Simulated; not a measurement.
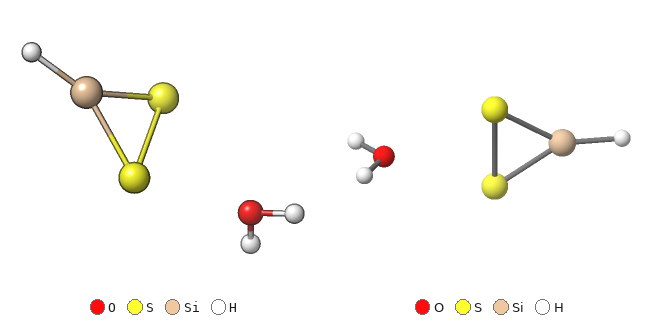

The picture comes from a calculation with the program.

Both panels show the same species.

The species has charge +1 and is a spin singlet.

**Give the formula.**

H₃OS₂Si⁺, 7 atoms: 3 hydrogen, 1 oxygen, 2 sulfur and 1 silicon. Judged by distances it falls into 2 fragments: H2O, HS2Si.

**How many atoms are distinct by symmetry?**

5: 1 O, 2 S, 1 Si, 2 H, 1 H.

**How many bonds of each kind are drawn?**

2 S–Si, 2 O–H, 1 Si–H, 1 S–S. Sticks follow a distance rule.

**Give the symmetry (Schoenflies symbol).**

C2v.

Timing: the PBE0-D4/def2-TZVP run behind this (7 atoms in its input) took 40 s on 2 threads of Intel Xeon Platinum 8175M. The host was shared, so the time is rough. The program was a development build.
